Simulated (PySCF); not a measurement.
Input

```
{"job": {"kind": "uv", "xc": "wB97X-D", "basis": "def2-SVPD", "nstates": 8, "ntriplets": 3}, "charge": 0, "multiplicity": 1}
C      0.284760     1.292121    -0.214913
C      0.146478    -0.177861    -0.000155
C     -1.038102    -0.779534     0.263339
C     -2.300593    -0.075043     0.355281
O     -2.476528     1.116157     0.232977
C      1.350712    -0.976058    -0.080323
F      1.246784    -2.322224     0.113704
C      2.549720    -0.486057    -0.327512
O      3.580945    -0.007484    -0.546442
H     -0.012514     1.822879     0.688802
H      1.299671     1.574043    -0.482084
H     -0.403410     1.616480    -0.994072
H     -1.073468    -1.848137     0.411926
H     -3.155133    -0.749756     0.557307
```

Launched as:

```sh
OMP_NUM_THREADS=1 python probes_run.py task.json out
```

Geometry: GFN2-xTB.

All numbers below come from PySCF 2.14.0, wB97X-D/def2-SVPD, SCF density, gas phase.

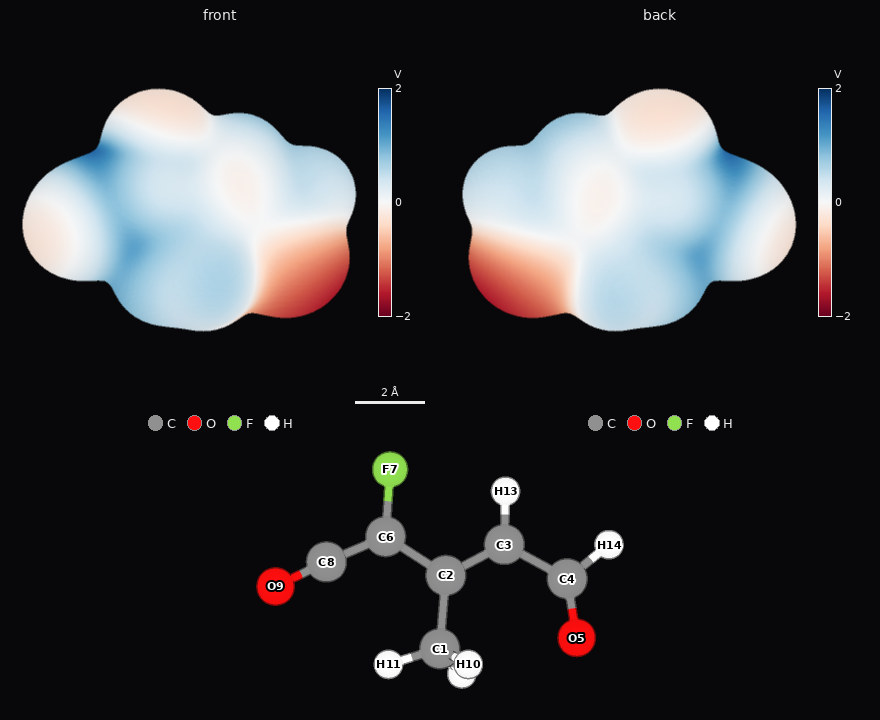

C₆H₅FO₂ (SMILES C/C(=C\C=O)C(F)=C=O). The electrostatic potential painted on the density surface at 0.001 e/bohr³, seen from the front and from behind; red is negative and blue positive. The bare structure is drawn below in the same view.

Describe the electrostatic potential map.

Answer. The most negative region (about −1.6 V) lies over O5, the most positive (about +1.5 V) over C8. O5 is a likely acceptor of a hydrogen bond.

The TDDFT wB97X-D/def2-SVPD run behind this (14 atoms in its input) took 57 s (wall time) on one thread of Arm Neoverse V1, with a peak memory of 1 GiB. The host was shared with other jobs.
